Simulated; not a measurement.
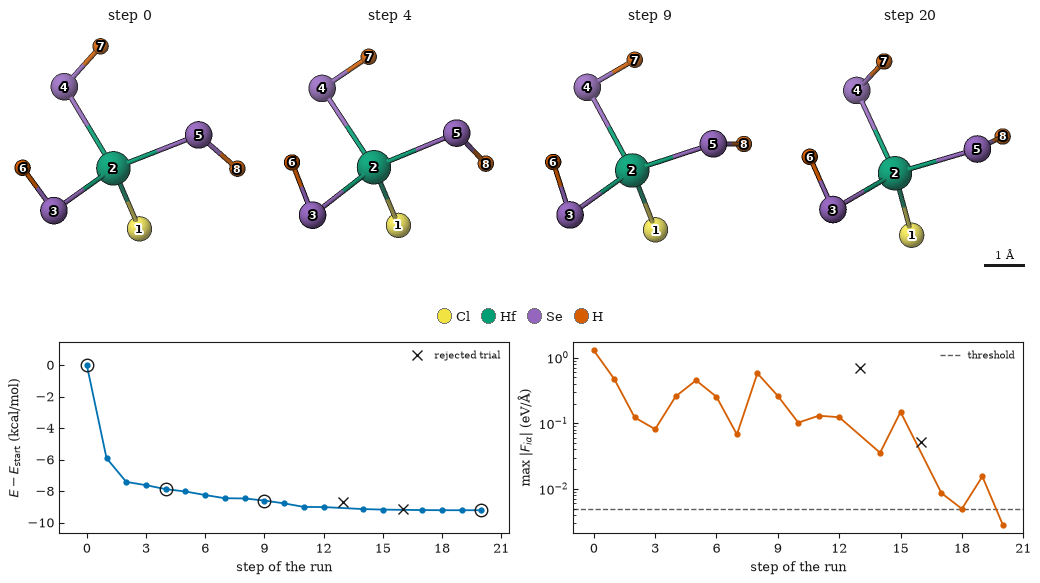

Frames of a relaxation of HfH3Se3Cl, marked on the history of the run. The picture is a ball-and-stick view, seen at a tilt.

The start comes from GFN2-xTB.

The calculation used RKS PBE0-D4/def2-TZVP. (force threshold 0.005 eV/Å; at most 150 steps)

**Describe the path.**

Over 18 accepted moves (20 points after the start) the energy falls by 9.21 kcal/mol. The largest force component goes from 1.3 to 0.0028 eV/Å. The line search rejected the trial steps at points 13, 16 of the run, counted from 0. The forces were under the threshold at step 18 (counted from 0), but the run went on from there. The largest move after the best rigid fit is that of H8, 0.98 Å. By element the largest moves are H 0.98 Å, Se 0.52 Å, Cl 0.27 Å, Hf 0.14 Å. Near-neighbour distances that change, for instance: Cl1–Hf2 2.260 → 2.323 Å, Se5–H8 1.418 → 1.476 Å, Se4–H7 1.424 → 1.474 Å, Se3–H6 1.428 → 1.474 Å. Among the angles between lasting bonds that change: Hf2–Se5–H8 104.5° → 88.2°, Hf2–Se3–H6 102.6° → 86.7°, Hf2–Se4–H7 102.2° → 86.3°. Among other motions, groups turn about Hf2–Se5 by about 65°, Hf2–Se4 by about 30°. Cost: 4.4 min on 4 threads of Arm Neoverse V1, on a shared host. From step 0 to 4: H8 moves most (0.38 Å), energy −7.88 kcal/mol. From step 4 to 9: H8 moves most (0.53 Å), energy −0.72 kcal/mol. From step 9 to 20: H7 moves most (0.52 Å), energy −0.61 kcal/mol.

| step | E − E(0), kcal/mol | largest force component, eV/Å | note |
| --- | --- | --- | --- |
| 0 | 0.00 | 1.2856 |  |
| 1 | -5.91 | 0.4727 |  |
| 2 | -7.42 | 0.1226 |  |
| 3 | -7.62 | 0.0812 |  |
| 4 | -7.88 | 0.2560 |  |
| 5 | -8.02 | 0.4507 |  |
| 6 | -8.25 | 0.2530 |  |
| 7 | -8.45 | 0.0675 |  |
| 8 | -8.47 | 0.5766 |  |
| 9 | -8.60 | 0.2610 |  |
| 10 | -8.78 | 0.1022 |  |
| 11 | -9.00 | 0.1303 |  |
| 12 | -9.01 | 0.1236 |  |
| 13 | -8.71 | 0.7028 | rejected |
| 14 | -9.14 | 0.0356 |  |
| 15 | -9.17 | 0.1488 |  |
| 16 | -9.15 | 0.0517 | rejected |
| 17 | -9.20 | 0.0086 |  |
| 18 | -9.21 | 0.0050 |  |
| 19 | -9.21 | 0.0155 |  |
| 20 | -9.21 | 0.0028 |  |
